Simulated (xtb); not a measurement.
**GaHBr2: geometry relaxation (part 1 of 2)**

- system: GaHBr2, SMILES [Br][GaH][Br]
- method: GFN2-xTB (xtb 6.7.1 later snapshot)

The geometry comes from this level: PBE0-D4/def2-TZVP.

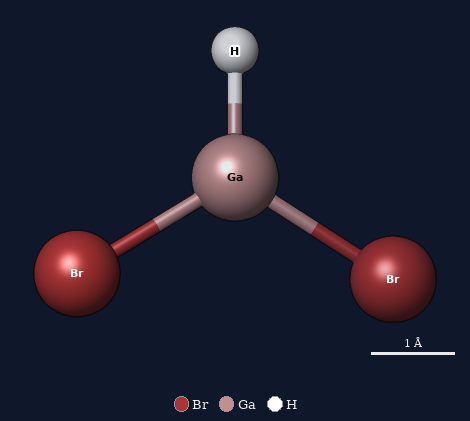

Figure 1. The starting structure (ball-and-stick view, seen on its broad side). Sticks mark near contacts. Bond lengths as drawn: Br–Ga 2.27 Å and Ga–H 1.55 Å.

**Input (start.xyz)**
```
4

Br    -2.06670     0.04740    -0.60910
Ga     0.13080     0.16360    -0.03560
Br     1.02150    -1.71790     0.87960
H      0.96990     1.44650    -0.25510
```

**File .CHRG**
```
0
```

**File .UHF**
```
0
```

Machine: 1 thread of Arm Neoverse V1, 24 GiB of memory available, shared host.

Command:
```bash
xtb start.xyz --gfn2 -o vtight -P 1 > out.txt 2> xtb.err
```

**What the program printed**
```
* xtb version 6.7.1
   ID    Z sym.   atoms
    1   35 Br     1, 3
    2   31 Ga     2
    3    1 H      4

           -------------------------------------------------
          |                Calculation Setup                |
           -------------------------------------------------

          program call               : xtb start.xyz --gfn2 -o vtight -P 1
          coordinate file            : start.xyz
          omp threads                :                     1

           -------------------------------------------------
          |                 G F N 2 - x T B                 |
           -------------------------------------------------

      * Hamiltonian:
        H0-scaling (s, p, d)           1.850000    2.230000    2.230000
        zeta-weighting                 0.500000
      * Dispersion:
        s8                             2.700000
        a1                             0.520000
        a2                             5.000000
        s9                             5.000000
      * Repulsion:
        kExp                           1.500000    1.000000
        rExp                           1.000000
      * Coulomb:
        alpha                          2.000000
        third order                    shell-resolved
        anisotropic                    true
        a3                             3.000000
        a5                             4.000000
        cn-shift                       1.200000
        cn-exp                         4.000000
        max-rad                        5.000000

          ...................................................
          :                      SETUP                      :
          :.................................................:
          :  # basis functions                  31          :
          :  # atomic orbitals                  28          :
          :  # shells                           10          :
          :  # electrons                        18          :
          :  max. iterations                   250          :
          :  Hamiltonian                  GFN2-xTB          :
          :  restarted?                      false          :
          :  GBSA solvation                  false          :
          :  PC potential                    false          :
          :  electronic temp.          300.0000000     K    :
          :  accuracy                    1.0000000          :
          :  -> integral cutoff          0.2500000E+02      :
          :  -> integral neglect         0.1000000E-07      :
          :  -> SCF convergence          0.1000000E-05 Eh   :
          :  -> wf. convergence          0.1000000E-03 e    :
          :  Broyden damping             0.4000000          :
          :  net charge                          0          :
          :  unpaired electrons                  0          :
          ...................................................

 iter      E             dE          RMSdq      gap      omega  full diag
   1     -9.9763519 -0.997635E+01  0.226E+01    4.70       0.0  T
   2    -10.0030647 -0.267128E-01  0.146E+01    4.36       1.0  T
   3    -10.0053534 -0.228876E-02  0.220E+00    4.58       1.0  T
   4    -10.0070330 -0.167953E-02  0.161E+00    4.41       1.0  T
   5    -10.0075368 -0.503800E-03  0.830E-01    4.40       1.0  T
   6    -10.0077496 -0.212812E-03  0.486E-01    4.40       1.0  T
   7    -10.0076467  0.102865E-03  0.302E-01    4.44       1.0  T
   8    -10.0078232 -0.176482E-03  0.533E-02    4.41       1.0  T
   9    -10.0078231  0.925785E-07  0.217E-02    4.42       2.3  T
  10    -10.0078236 -0.445360E-06  0.854E-03    4.42       5.9  T
  11    -10.0078236 -0.656606E-07  0.344E-03    4.42      14.5  T
  12    -10.0078236 -0.468246E-08  0.805E-04    4.42      62.1  T
  13    -10.0078236 -0.868440E-09  0.120E-04    4.42     417.8  T

   *** convergence criteria satisfied after 13 iterations ***

         #    Occupation            Energy/Eh            Energy/eV
      -------------------------------------------------------------
         1        2.0000           -0.8714939             -23.7146
       ...           ...                  ...                  ...
         3        2.0000           -0.6101047             -16.6018
         4        2.0000           -0.4823481             -13.1254
         5        2.0000           -0.4802066             -13.0671
         6        2.0000           -0.4689083             -12.7596
         7        2.0000           -0.4667190             -12.7001
         8        2.0000           -0.4654294             -12.6650
         9        2.0000           -0.4568831             -12.4324 (HOMO)
        10                         -0.2946092              -8.0167 (LUMO)
        11                         -0.2092221              -5.6932
        12                         -0.1043580              -2.8397
        13                         -0.0515588              -1.4030
        14                         -0.0476635              -1.2970
       ...                                ...                  ...
        28                          2.6558832              72.2703
      -------------------------------------------------------------
                  HL-Gap            0.1622739 Eh            4.4157 eV
             Fermi-level           -0.3757462 Eh          -10.2246 eV

 SCC (total)                   0 d,  0 h,  0 min,  0.004 sec
 SCC setup                      ...        0 min,  0.000 sec (  1.569%)
 Dispersion                     ...        0 min,  0.000 sec (  0.484%)
 classical contributions        ...        0 min,  0.000 sec (  0.122%)
 integral evaluation            ...        0 min,  0.001 sec ( 15.119%)
 iterations                     ...        0 min,  0.002 sec ( 60.606%)
 molecular gradient             ...        0 min,  0.001 sec ( 20.512%)
 printout                       ...        0 min,  0.000 sec (  1.243%)

         :::::::::::::::::::::::::::::::::::::::::::::::::::::
         ::                     SUMMARY                     ::
         :::::::::::::::::::::::::::::::::::::::::::::::::::::
         :: total energy              -9.993191433642 Eh    ::
         :: gradient norm              0.003995022339 Eh/a0 ::
         :: HOMO-LUMO gap              4.415697368560 eV    ::
         ::.................................................::
         :: SCC energy               -10.007823113685 Eh    ::
         :: -> isotropic ES            0.017224027574 Eh    ::
         :: -> anisotropic ES          0.001913777603 Eh    ::
         :: -> anisotropic XC         -0.019518032359 Eh    ::
         :: -> dispersion             -0.002933145750 Eh    ::
         :: repulsion energy           0.014631680043 Eh    ::
         :: add. restraining           0.000000000000 Eh    ::
         :: total charge              -0.000000000000 e     ::
         :::::::::::::::::::::::::::::::::::::::::::::::::::::

      -----------------------------------------------------------
     |                   =====================                   |
     |                        A N C O P T                        |
     |                   =====================                   |
     |               Approximate Normal Coordinate               |
     |                Rational Function Optimizer                |
      -----------------------------------------------------------

          ...................................................
          :                      SETUP                      :
          :.................................................:
          :   optimization level         verytight          :
          :   max. optcycles                   200          :
          :   ANC micro-cycles                  20          :
          :   degrees of freedom                 6          :
          :.................................................:
          :   RF solver                   davidson          :
          :   write xtbopt.log                true          :
          :   linear?                        false          :
          :   energy convergence         0.1000000E-06 Eh   :
          :   grad. convergence          0.2000000E-03 Eh/α :
          :   maximum RF displ.          1.0000000          :
          :   Hlow (freq-cutoff)         0.1000000E-01      :
          :   Hmax (freq-cutoff)         5.0000000          :
          :   S6 in model hess.         20.0000000          :
          ...................................................

generating ANC from exact Hessian ...
Using Lindh-Hessian (1995)
 Shifting diagonal of input Hessian by    9.6887032240488297E-003
 Lowest  eigenvalues of input Hessian
    0.000000    0.000000    0.000000    0.000000    0.000000    0.000000
    0.010000    0.011825    0.013847    0.082498    0.155376    0.372427
 Highest eigenvalues
    0.010000    0.011825    0.013847    0.082498    0.155376    0.372427

........................................................................
.............................. CYCLE    1 ..............................
........................................................................

 iter      E             dE          RMSdq      gap      omega  full diag
   1    -10.0078236 -0.100078E+02  0.493E-05    4.42       0.0  T
   2    -10.0078236 -0.563105E-12  0.187E-05    4.42    2675.5  T
   3    -10.0078236 -0.497380E-13  0.150E-05    4.42    3325.1  T
     SCC iter.                  ...        0 min,  0.001 sec
     gradient                   ...        0 min,  0.001 sec
 * total energy  :    -9.9931914 Eh     change       -0.1657341E-11 Eh
   gradient norm :     0.0039950 Eh/α   predicted     0.0000000E+00 (-100.00%)
   displ. norm   :     0.1701074 α      lambda       -0.4307339E-03
   maximum displ.:     0.1674262 α      in ANC's #2, #4, #6, ...

........................................................................
.............................. CYCLE    2 ..............................
........................................................................

 iter      E             dE          RMSdq      gap      omega  full diag
   1    -10.0070095 -0.100070E+02  0.147E+00    4.35       0.0  T
   2    -10.0070193 -0.976793E-05  0.888E-01    4.36       1.0  T
   3    -10.0070212 -0.189588E-05  0.868E-02    4.36       1.0  T
   4    -10.0070233 -0.208322E-05  0.464E-02    4.37       1.1  T
   5    -10.0070236 -0.362556E-06  0.304E-02    4.37       1.6  T
   6    -10.0070240 -0.331824E-06  0.162E-02    4.37       3.1  T
   7    -10.0070241 -0.761338E-07  0.322E-03    4.37      15.5  T
   8    -10.0070241 -0.148985E-08  0.130E-03    4.37      38.5  T
   9    -10.0070241 -0.326217E-09  0.401E-04    4.37     124.8  T
  10    -10.0070241 -0.540314E-10  0.168E-04    4.37     297.1  T
     SCC iter.                  ...        0 min,  0.001 sec
     gradient                   ...        0 min,  0.001 sec
 * total energy  :    -9.9933387 Eh     change       -0.1472997E-03 Eh
   gradient norm :     0.0028343 Eh/α   predicted    -0.2215994E-03 (  50.44%)
   displ. norm   :     0.0237013 α      lambda       -0.6408842E-04
   maximum displ.:     0.0226512 α      in ANC's #4, #2, #6, ...

........................................................................
.............................. CYCLE    3 ..............................
........................................................................

 iter      E             dE          RMSdq      gap      omega  full diag
   1    -10.0077512 -0.100078E+02  0.818E-02    4.43       0.0  T
   2    -10.0077581 -0.687945E-05  0.622E-02    4.43       1.0  T
   3    -10.0077585 -0.393528E-06  0.484E-02    4.43       1.0  T
   4    -10.0077586 -0.130292E-06  0.159E-02    4.43       3.1  T
   5    -10.0077587 -0.945839E-07  0.114E-02    4.43       4.4  T
   6    -10.0077588 -0.434894E-07  0.517E-03    4.43       9.7  T
   7    -10.0077588 -0.572430E-08  0.959E-04    4.43      52.1  T
   8    -10.0077588 -0.139206E-09  0.428E-04    4.43     116.8  T
     SCC iter.                  ...        0 min,  0.001 sec
     gradient                   ...        0 min,  0.001 sec
 * total energy  :    -9.9933643 Eh     change       -0.2560677E-04 Eh
   gradient norm :     0.0010204 Eh/α   predicted    -0.3206345E-04 (  25.21%)
   displ. norm   :     0.0200738 α      lambda       -0.5213509E-05
   maximum displ.:     0.0189820 α      in ANC's #2, #4, #6, ...

........................................................................
.............................. CYCLE    4 ..............................
........................................................................

 iter      E             dE          RMSdq      gap      omega  full diag
   1    -10.0076041 -0.100076E+02  0.173E-01    4.42       0.0  T
   2    -10.0076053 -0.113464E-05  0.100E-01    4.41       1.0  T
   3    -10.0076053 -0.425047E-07  0.136E-02    4.41       3.7  T
   4    -10.0076053 -0.218465E-07  0.497E-03    4.41      10.1  T
   5    -10.0076053 -0.223761E-08  0.309E-03    4.41      16.2  T
   6    -10.0076053 -0.234905E-08  0.122E-03    4.41      40.9  T
   7    -10.0076053 -0.473694E-09  0.253E-04    4.41     197.4  T
   8    -10.0076053 -0.435385E-11  0.135E-04    4.41     370.2  T
     SCC iter.                  ...        0 min,  0.001 sec
     gradient                   ...        0 min,  0.001 sec
 * total energy  :    -9.9933660 Eh     change       -0.1676698E-05 Eh
   gradient norm :     0.0004002 Eh/α   predicted    -0.2606543E-05 (  55.46%)
   displ. norm   :     0.0098615 α      lambda       -0.1235479E-05
   maximum displ.:     0.0095512 α      in ANC's #2, #4, #1, ...

........................................................................
.............................. CYCLE    5 ..............................
........................................................................
```

The xtb run behind this (4 atoms in its input) took 0.04 s (wall time) on one thread of Arm Neoverse V1. The machine was shared with other jobs, which can slow a run.
